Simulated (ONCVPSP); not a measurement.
Ir: pseudopotential generation

- system: iridium (Ir, Z = 77), core [Xe], reference valence 4f14 5d6 (an ion of charge +3), valence charge 23.
- method: ONCV potential, PBE, scalar-relativistic, made with ONCVPSP 4.0.1

**Input file**
```
# ATOM AND REFERENCE CONFIGURATION
# atsym  z   nc   nv     iexc    psfile
  Ir 77.00   11    2        4      upf
#
#   n    l    f
    1    0    2.00
    2    0    2.00
    2    1    6.00
    3    0    2.00
    3    1    6.00
    3    2   10.00
    4    0    2.00
    4    1    6.00
    4    2   10.00
    5    0    2.00
    5    1    6.00
    4    3   14.00
    5    2    6.00
#
# PSEUDOPOTENTIAL AND OPTIMIZATION
# lmax
    3
#
#   l,   rc,      ep,       ncon, nbas, qcut
    0    1.25    0.10    4    8    5.90
    1    1.75    0.23    3    7    4.60
    2    1.65    0.00    4    8    6.20
    3    1.05    0.00    5   10   18.60
#
# LOCAL POTENTIAL
# lloc, lpopt,  rc(5),   dvloc0
    4    5    0.65    0.00
#
# VANDERBILT-KLEINMAN-BYLANDER PROJECTORs
# l, nproj, debl
    0    2    2.70
    1    2    2.70
    2    3    2.30
    3    2    3.90
#
# MODEL CORE CHARGE
# icmod, fcfact, rcfact
    0    0.00    0.00
#
# LOG DERIVATIVE ANALYSIS
# epsh1, epsh2, depsh
   -5.00    5.00    0.04
#
# OUTPUT GRID
# rlmax, drl
    6.00    0.01
#
# TEST CONFIGURATIONS
# ncnf
    4
# nvcnf
#   n    l    f
    3
    4    3   14.00
    5    2    7.00
    6    0    2.00
#
    3
    4    3   14.00
    5    2    7.00
    6    0    1.00
#
    2
    4    3   14.00
    5    2    7.00
#
    3
    4    3   14.00
    5    2    6.00
    6    0    2.00
#
```

Hardware: 1 CPU thread, shared host.

Command:
```bash
oncvpsp.x < Ir.dat > Ir.out
```

**Output (extracts)**
```
ONCVPSP  (Optimized Norm-Conservinng Vanderbilt PSeudopotential)
scalar-relativistic version 4.0.1

#   n    l    f        energy (Ha)
    1    0    2.00    -2.7992238E+03
    2    0    2.00    -4.9063795E+02
    2    1    6.00    -4.2633388E+02
    3    0    2.00    -1.1565307E+02
    3    1    6.00    -9.6853829E+01
    3    2   10.00    -7.6180631E+01
    4    0    2.00    -2.5592679E+01
    4    1    6.00    -1.9428318E+01
    4    2   10.00    -1.1862489E+01
    5    0    2.00    -4.7614010E+00
    5    1    6.00    -3.1622656E+00
    4    3   14.00    -3.4534132E+00
    5    2    6.00    -1.3554997E+00

Reference configufation results
  iterations    21
  all-electron total energy (Ha)   -1.78254221D+04

Begin loop to  construct optimized pseudo wave functions
and semi-local pseudopoentials for all angular momenta

   Wellstate for l =  0  n =  8
     eigenvalue =   0.1000
     asymptotic potential =   0.6000
     half-point radius =  5.8456

   Wellstate for l =  0  n =  8
     eigenvalue =   2.8000
     asymptotic potential =   3.3000
     half-point radius =  2.4292

Calculating optimized projector #   1

 for l=   0

    Fraction of norm inside rc  0.015103
    Optimizing pswf for qcut=   5.90 a_B^-1,  ecut=  17.39 Ha
    Residual kinetic energy error=  5.06D-02 Ha
 ERROR pspot:  first pseudo wave function has node,          program will stop
 ERROR pspot: try changing psp parameters for this l
```

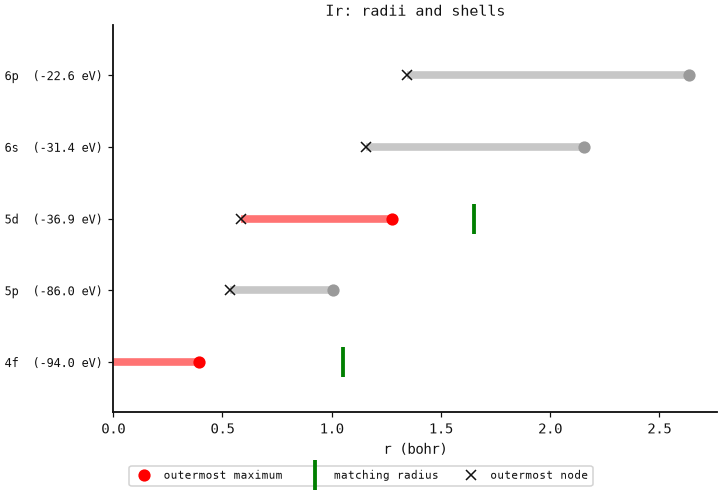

Figure 1. Outer shells of the all-electron reference atom: each bar runs from the outermost node (or the nucleus) to the outermost maximum of u(r); the tick is the radius chosen for the pseudo-wave. Shells without a tick have no pseudo-wave of their own. Levels, nodes and maxima are from ld1.x, scalar-relativistic.

- Radii against the shells: 4f: 1.05 bohr, outside the maximum; 5d: 1.65 bohr, outside the maximum.

**Outcome**

```tsv
quantity	value
outcome	ended with an error
```

**What went wrong**

The generator stopped with the message “ERROR pspot: first pseudo wave function has node, program will stop”. In words: the optimised pseudo-wave of the first projector has a node, so the radial equation cannot be inverted for a potential. It was at work on the s channel when it stopped.

The ONCVPSP run behind this lasted 0.41 s of wall time on one thread (processor not recorded).
